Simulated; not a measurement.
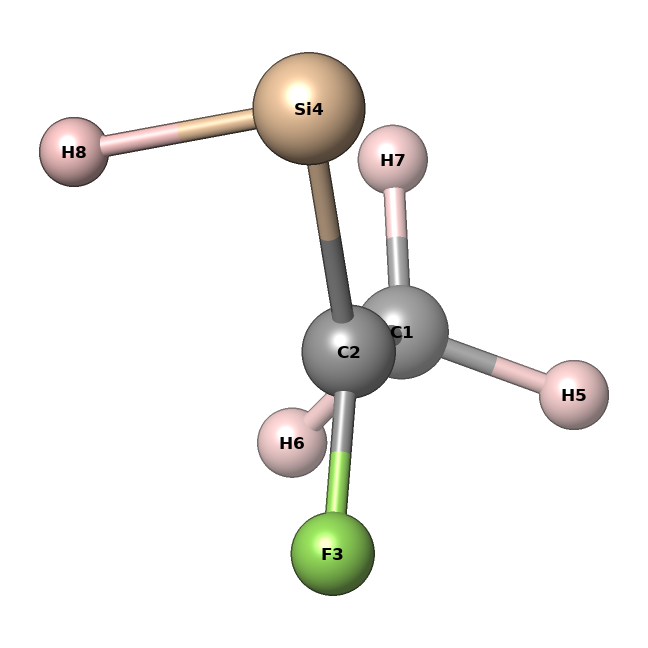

C1 lies behind C2. The molecule seen a little off the C2–C1 bond, C2 in front. Depth is shown by fading: the farther an atom, the more it takes the colour of the background. Charge +1, singlet. The geometry was computed by an optimisation with PBE0-D4/def2-TZVP. No frequency run is at hand to confirm it as a minimum.

What is the torsion angle Si4–C2–C1–H5? The sign is positive where the front bond must turn clockwise to cover the back bond.

Answer. 111°, anticlinal.

The PBE0-D4/def2-TZVP run behind this (8 atoms in its input) took 29 s on 2 threads of Intel Xeon Platinum 8488C. The host was shared, so the time is rough. The program was a development build.
